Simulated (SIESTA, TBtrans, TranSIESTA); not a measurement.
# 1 layer of NaF(001) between Mo(100) leads: electron transport, first of a series, part 5 of 5

How does the conductance change along a series of junctions, the first being 1 layer of NaF(001) between Mo(100) leads? The current runs along the third cell vector; the first and last atoms are layers of the leads.

SIESTA 5.4.2, TranSIESTA 5.4.2 and TBtrans 5.4.2; LDA, numerical atomic orbitals (SZP), PseudoDojo norm-conserving files converted to PSML; Green functions with half-infinite leads (the session's first sound run).

So far, conductance (G₀): step 4 (T(E) at 0 V, 15 atoms, case layers 1) 0.0879; step 8 (19 atoms, case layers 3) 0.00283; step 10 (20 atoms, case layers 4) 9.0e-4; step 12 (23 atoms, case layers 5) 2.3e-4; step 14 (24 atoms, case layers 6) 7.2e-5.

## 15. The junction at zero bias, 27 atoms, case layers 7

This step: LDA, numerical atomic orbitals (SZP), PseudoDojo norm-conserving files converted to PSML; open system by non-equilibrium Green functions (TranSIESTA 5.4.2).

System of this step: 7 layers of NaF(001) between Mo(100) leads. The cell holds 27 atoms: 13 Mo, 7 F and 7 Na. Its edges and angles: a = 3.160 Å, b = 3.160 Å, c = 38.060 Å, α = 90.0°, β = 90.0°, γ = 90.0°. Regions: left electrode layer, 4 atoms (4 Mo); scattering region, 19 atoms (5 Mo, 7 F and 7 Na); right electrode layer, 4 atoms (4 Mo). The structure's axis is c.

Changed here: layers 7.

DEV.fdf

```
SystemLabel DEV
NumberOfAtoms 27
NumberOfSpecies 3
%block ChemicalSpeciesLabel
  1 42 Mo
  2 9 F
  3 11 Na
%endblock ChemicalSpeciesLabel
LatticeConstant 1.0 Ang
%block LatticeVectors
  3.160000 0.000000 0.000000
  0.000000 3.160000 0.000000
  0.000000 0.000000 38.060000
%endblock LatticeVectors
AtomicCoordinatesFormat Ang
%block AtomicCoordinatesAndAtomicSpecies
  0.000000 0.000000 0.790000 1
  1.580000 1.580000 2.370000 1
  0.000000 0.000000 3.950000 1
  1.580000 1.580000 5.530000 1
  0.000000 0.000000 7.110000 1
  1.580000 1.580000 8.690000 1
  1.580000 1.580000 11.190000 2
  0.000000 0.000000 11.190000 3
  0.000000 0.000000 13.540000 2
  1.580000 1.580000 13.540000 3
  1.580000 1.580000 15.890000 2
  0.000000 0.000000 15.890000 3
  0.000000 0.000000 18.240000 2
  1.580000 1.580000 18.240000 3
  1.580000 1.580000 20.590000 2
  0.000000 0.000000 20.590000 3
  0.000000 0.000000 22.940000 2
  1.580000 1.580000 22.940000 3
  1.580000 1.580000 25.290000 2
  0.000000 0.000000 25.290000 3
  1.580000 1.580000 27.790000 1
  0.000000 0.000000 29.370000 1
  1.580000 1.580000 30.950000 1
  0.000000 0.000000 32.530000 1
  1.580000 1.580000 34.110000 1
  0.000000 0.000000 35.690000 1
  1.580000 1.580000 37.270000 1
%endblock AtomicCoordinatesAndAtomicSpecies
XC.Functional LDA
XC.Authors PW92
PAO.BasisSize SZP
PAO.EnergyShift 0.01 Ry
PAO.SplitNorm 0.15
Mesh.Cutoff 300 Ry
ElectronicTemperature 300 K
Spin non-polarized
MaxSCFIterations 200
SCF.MustConverge true
SCF.DM.Tolerance 0.002
SCF.H.Tolerance 0.03 eV
TS.SCF.DM.Tolerance 0.0001
TS.SCF.H.Tolerance 2.205e-04 Ry
SCF.Mixer.Method Pulay
SCF.Mixer.Weight 0.05
SCF.Mixer.History 10
WriteMullikenPop 1
%block kgrid.MonkhorstPack
  8 0 0 0.0
  0 8 0 0.0
  0 0 2 0.0
%endblock kgrid.MonkhorstPack
%block TS.Elecs
  Left
  Right
%endblock TS.Elecs
%block TS.Elec.Left
  HS ELEC.TSHS
  DM-init bulk
  chemical-potential Left
  semi-inf-direction -A3
  electrode-position 1
  bulk true
  Eta 0.0001 eV
  Out-of-core true
  tbt.Out-of-core false
%endblock TS.Elec.Left
%block TS.Elec.Right
  HS ELEC.TSHS
  DM-init bulk
  chemical-potential Right
  semi-inf-direction +A3
  electrode-position end -1
  bulk true
  Eta 0.0001 eV
  Out-of-core true
  tbt.Out-of-core false
%endblock TS.Elec.Right
%block TS.ChemPots
  Left
  Right
%endblock TS.ChemPots
%block TS.ChemPot.Left
  mu V/2
  contour.eq
    begin
      C-Left
      T-Left
    end
%endblock TS.ChemPot.Left
%block TS.Contour.C-Left
  part circle
  from -80.0 eV + V/2 to -10 kT + V/2
  points 40
  method g-legendre
%endblock TS.Contour.C-Left
%block TS.Contour.T-Left
  part tail
  from prev to inf
  points 10
  method g-fermi
%endblock TS.Contour.T-Left
%block TS.ChemPot.Right
  mu -V/2
  contour.eq
    begin
      C-Right
      T-Right
    end
%endblock TS.ChemPot.Right
%block TS.Contour.C-Right
  part circle
  from -80.0 eV - V/2 to -10 kT - V/2
  points 40
  method g-legendre
%endblock TS.Contour.C-Right
%block TS.Contour.T-Right
  part tail
  from prev to inf
  points 10
  method g-fermi
%endblock TS.Contour.T-Right
TS.Elecs.Neglect.Principal true
TS.Contours.Eq.Pole 2.5 eV
%block TS.Contours.nEq
  neq
%endblock TS.Contours.nEq
%block TS.Contour.nEq.neq
  part line
  from -|V|/2 - 5 kT to |V|/2 + 5 kT
  delta 0.02 eV
  method mid-rule
%endblock TS.Contour.nEq.neq
Diag.ParallelOverK true
SaveElectrostaticPotential true
DM.UseSaveDM true
SolutionMethod transiesta
TS.Voltage 0 eV
TS.SCF.dQ.Converge false
TS.Contours.nEq.Eta 0.005 eV
```

Command:

```bash
$ OMP_NUM_THREADS=1 mpirun -n 4 siesta DEV.fdf > s6.scf0.out
```

What it wrote:

```text
[...]
initatomlists: Number of atoms, orbitals, and projectors:     27   288   381
siesta: k-grid: Number of k-points = 77
ts: Voltage                                         =    0.0000 Volts
Attempting to read DM, EDM from TSDE file... Failed...
Attempting to read DM from file... Failed...
InitMesh: MESH = 36 x 36 x 400 = 518400
[...]
iscf     Eharris(eV)        E_KS(eV)     FreeEng(eV)     dDmax    Ef(eV) dHmax(eV)
[...]
ts-scf:   19   -44907.351714   -44907.229217   -44907.229217  0.000916 -3.850316  0.122862
[...]
ts-scf:   21   -44907.212989   -44907.204493   -44907.204493  0.000089 -3.850316  0.008254
ts-q:   180.874    54.839     1.141    54.839     1.144 -0.140E-02
ts-scf:   22   -44907.206053   -44907.205273   -44907.205273  0.000014 -3.850316  0.002398
[...]
SCF Convergence by DM+H criterion
max |DM_out - DM_in|         :     0.0000136420
max |H_out - H_in|      (eV) :     0.0023976641
     Q(TS) - Q(dev)          :    -0.0013962964
SCF cycle converged after 22 iterations
Total charge                  [Q]  :    293.99860
Excess charge                [dQ]  : -1.39630E-03
siesta:         Total =  -38256.694592
siesta:         Fermi =      -3.850316
Job completed
```

It took 3 min on 4 MPI ranks of Arm Neoverse V1, shared host; peak memory 1.1 GiB.

The potential energy less E_F, planar mean oscillates, so the rows of the table below give means over windows of 2 Å about each position, cut where the curve ends. Its first 14 maxima inside the range that stand out by 2 % of the span (Å: eV): 1.6: -7.71, 3.1: -7.66, 4.7: -7.94, 6.4: -7.86, 7.9: -7.17, 10.0: 0.764, 12.3: 0.0304, 14.7: 0.0311, 17.0: 0.0334, 19.4: 0.0392, 21.7: 0.0145, 24.2: 0.0587, 26.5: 0.802, 28.5: -7.17. Its first 14 minima: 0.8: -27.7, 2.4: -27.8, 3.9: -27.5, 5.6: -27.1, 7.1: -27.6, 8.7: -26.9, 11.1: -14.4, 13.6: -14.6, 15.9: -15.0, 18.3: -14.9, 20.6: -14.8, 23.0: -14.3, 25.3: -14.6, 27.8: -27.0.

Electrostatic, planar mean. Potential energy less E_F, planar mean against z; means over each step:

```tsv
z (Å)	potential energy less E_F, planar mean (eV)
0	-18.7
2	-16.6
4	-15.2
6	-17.3
8	-18.0
10	-3.54
12	-4.31
14	-5.43
16	-5.66
18	-5.61
20	-5.13
22	-3.89
24	-3.41
26	-4.36
28	-14.5
30	-18.2
32	-17.7
34	-15.3
36	-16.2
```

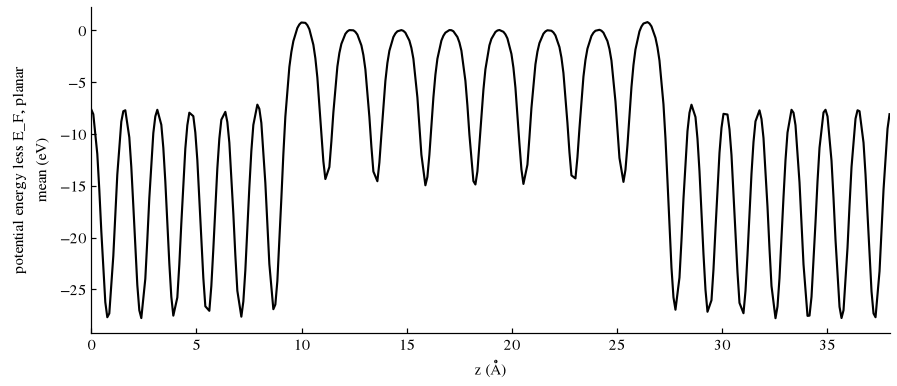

Potential energy less E_F, planar mean against z.

The open region is not held to a fixed charge; it ends 0.0014 electron under neutrality, which is small. The largest force on an atom between the electrode layers and over 3 Å from them is 1.3 eV/Å, so this geometry lies well off its minimum at this level.

## 16. T(E) at 0 V, 27 atoms, case layers 7

This step: LDA, numerical atomic orbitals (SZP), PseudoDojo norm-conserving files converted to PSML; open system by non-equilibrium Green functions (TBtrans 5.4.2).

TBT.fdf

```
TS.Voltage 0 eV
%block TBT.k
  16 0 0 0.0
  0 16 0 0.0
  0 0 1 0.0
%endblock TBT.k
%block TBT.Contour.line
  from -1.02 eV to 1.02 eV
  delta 0.04 eV
  method mid-rule
%endblock TBT.Contour.line
TBT.T.Bulk true
TBT.DOS.Gf true
TBT.T.Eig 0
TBT.Elecs.Eta 0.0001 eV
%include DEV.fdf
```

Command:

```bash
$ OMP_NUM_THREADS=1 mpirun -n 4 tbtrans TBT.fdf > s6.tbt0.out
```

What it wrote:

```text
[set-up: chosen lines alone; mixer, timer, moment and ruler lines and repeats of a warning are left out throughout]
                           *  WELCOME TO TBtrans  *
reinit: Reading from file TBT.fdf
reinit: System Label: DEV
tbt: Number of transport k-points = 130
tbt: Electronic temperature (reference)             =  300.0000 K
tbt: No applied bias
tbt:           >> Electrodes <<
tbt: >> Left
tbt:   Chemical shift                               =    0.000000 eV
tbt:   Electronic temperature                       =  300.000000 K
[...]
tbt:   Chemical shift                               =    0.000000 eV
tbt:   Electronic temperature                       =  300.000000 K
tbt:   Electrode self-energy imaginary Eta          =  0.1000E-03 eV
ts:              >> TBtrans contour <<
 Left principal cell is perfect!
 Right principal cell is perfect!
Region (19): [A]-device
  [ 5 -- 23 ]
  [ 1 -- 4 ]
  [ 24 -- 27 ]
  [ 20 -- 23 ]
Region (4): [TRI] device region
tbt: [memory] sum of electrode and sparse: 5.792 MB
tbt: Estimated file size of DEV.TBT.nc: 7.369 MB
[...]
Currents (ensure entire Fermi function window):
Left -> Right, V [V] / I [A]:  0.00000     V /  0.00000     A
Left -> Right, V [V] / P [W]:  0.00000     V /  0.00000     W
```

Elapsed: 36 s, on 4 MPI ranks; peak memory 0.22 GiB.

One spin. Transmission against energy, zero at the Fermi level:

```tsv
energy (eV)	transmission
-1.000	1.2e-6
-0.920	1.3e-6
-0.800	3.4e-6
-0.720	5.4e-6
-0.600	6.3e-6
-0.520	3.2e-5
-0.400	3.3e-6
-0.320	4.5e-6
-0.200	2.4e-6
-0.120	7.2e-6
0.000	2.2e-5
0.120	8.3e-5
0.200	3.1e-4
0.320	0.00722
0.400	0.0175
0.480	0.0281
0.520	0.0313
0.600	0.0263
0.720	0.0267
0.800	0.0392
0.880	0.0452
1.000	0.0437
```

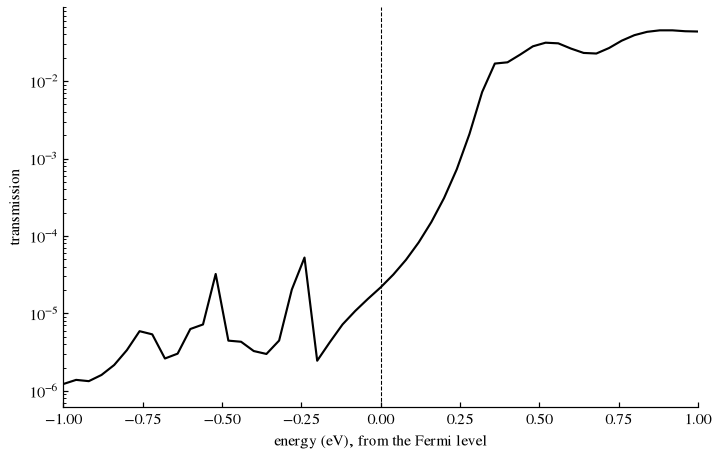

Transmission against energy.

The conductance is 2.5e-5 G0, 2.9e-4 times that of the case layers 1. That is a thermal mean; T at the Fermi level itself gives 2.2e-5 G0. The thermopower is negative, since T(E) rises through the Fermi level. By hand: Mott's formula S = −(π²k²T/3e) d ln T/dE has the factor 7.33 µV/K × eV at 300 K; T(−0.05 eV) = 1.42e-5 and T(+0.05 eV) = 3.61e-5 give a slope of 9.29 per eV and S ≈ -68.1 µV/K, against -88.2 from the full integral. Per area that is a resistance of 51.3 Ω µm².

## 17. Side by side

The runs compared:

```tsv
case	conductance (G₀)
layers 1	0.08792
layers 2	0.009265
layers 3	0.002830
layers 4	8.97e-4
layers 5	2.32e-4
layers 6	7.16e-5
layers 7	2.51e-5
```

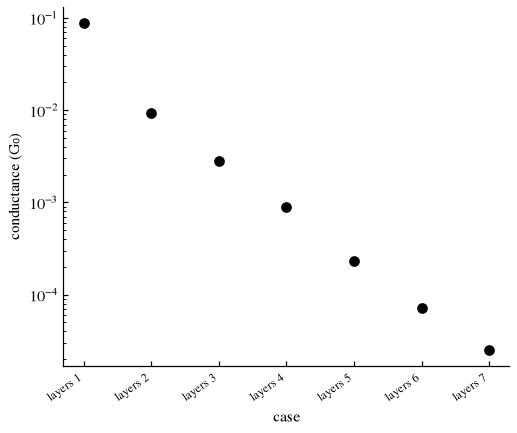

The series as plots.

The runs together. Table of transmission by energy, zero at the Fermi level:

```tsv
energy (eV)	layers 1	layers 2	layers 3	layers 5	layers 6	layers 7
-1.000	0.0441	3.4e-4	5.3e-5	6.5e-6	1.2e-6	1.2e-6
-0.800	0.0666	0.00137	5.6e-4	1.5e-5	5.8e-6	3.4e-6
-0.600	0.129	0.0194	0.00379	5.6e-5	2.6e-5	6.3e-6
-0.480	0.132	0.0104	0.00147	2.7e-5	2.5e-5	4.4e-6
-0.400	0.109	0.00122	0.00171	5.6e-5	1.9e-5	3.3e-6
-0.200	0.0757	0.00155	3.8e-4	2.8e-5	7.2e-6	2.4e-6
-0.160	0.0941	0.00421	0.00101	5.9e-5	1.8e-5	4.3e-6
0.000	0.0898	0.00919	0.00278	2.2e-4	6.2e-5	2.2e-5
0.200	0.0837	0.0178	0.00770	0.00139	6.3e-4	3.1e-4
0.320	0.128	0.0711	0.0357	0.0128	0.00930	0.00722
0.400	0.149	0.0575	0.0362	0.0220	0.0193	0.0175
0.600	0.175	0.0560	0.0378	0.0306	0.0342	0.0263
0.800	0.178	0.0810	0.0681	0.0574	0.0440	0.0392
0.880	0.202	0.0924	0.0802	0.0564	0.0478	0.0452
1.000	0.179	0.0959	0.100	0.0563	0.0475	0.0437
```

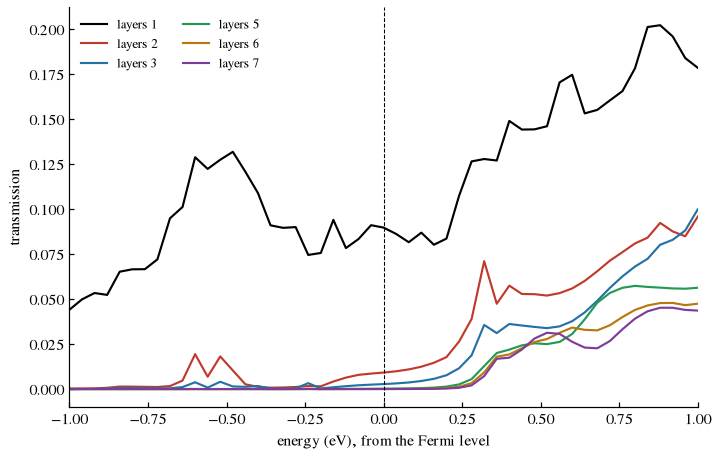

Transmission, plotted against energy.

## 18. Trend over the series

This step: conductance over a series of junctions (SIESTA post-processed).

The members are gathered to read the trend.

The conductance by layers:

```tsv
layers	conductance (G0 = 2e²/h, a cell)
1.00	0.0879
2.00	0.00926
3.00	0.00283
4.00	9.0e-4
5.00	2.3e-4
6.00	7.2e-5
7.00	2.5e-5
```

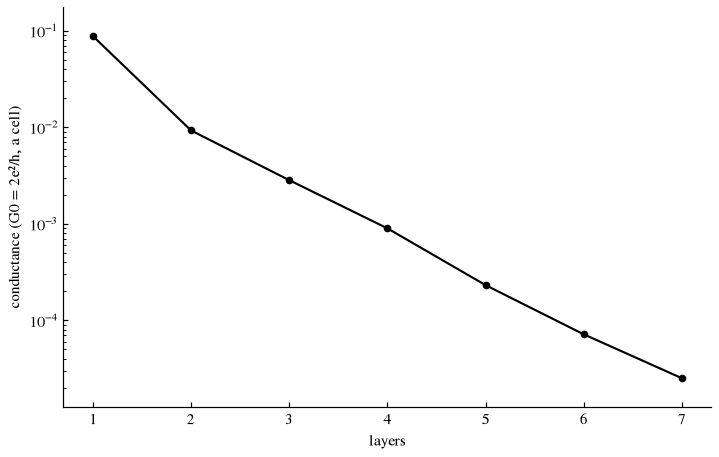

Conductance, plotted against layers.

## 19. What came out

| Quantity | Value |
| --- | --- |
| conductance, layers 1 | 0.0879 G₀ |
| conductance, layers 7 | 2.5e-5 G₀ |

What this shows: The conductance goes from 0.0879 to 2.5e-5 G0 as the number of layers goes from 1 to 7, falling at every step. Past the first member it decays as exp(−βx) with β = 1.20 per layer. By hand from the second and last members: ln(0.00926 / 2.5e-5) / (7 − 2) = 1.18. In the case layers 1 the junction passes 5.2 % of what the lead's channels allow. The geometry stands as built, unrelaxed; at zero bias the first case bears forces up to 1.4 eV/Å on atoms away from the electrode layers. The transverse mesh and the energy step were not refined, so the conductance is not shown to be converged. TranSIESTA warns that the electrodes have fewer than the 20 k-points along the current that it recommends. The barrier is strained to the lead's lattice, with one termination and registry; semilocal functionals give it too small a gap. Of the session's 25 records, 9 are not shown: repeated electrode runs and relaxations, cycles of the same form as earlier ones, some side tests of settings, or summaries that rest on unsound runs.

[Logs are printed without paths, hosts, clocks, repeated set-up lines and the standing remarks that a program may print on its own settings, such as how far it seeks lower states.]

[Hosts, paths, dates, database ids (printed as entryN), source tags and the programs' standing remarks are cut or masked in the printed files.]

[The hand estimate by Mott's formula is printed only where it lies within 25 % of the full integral.]
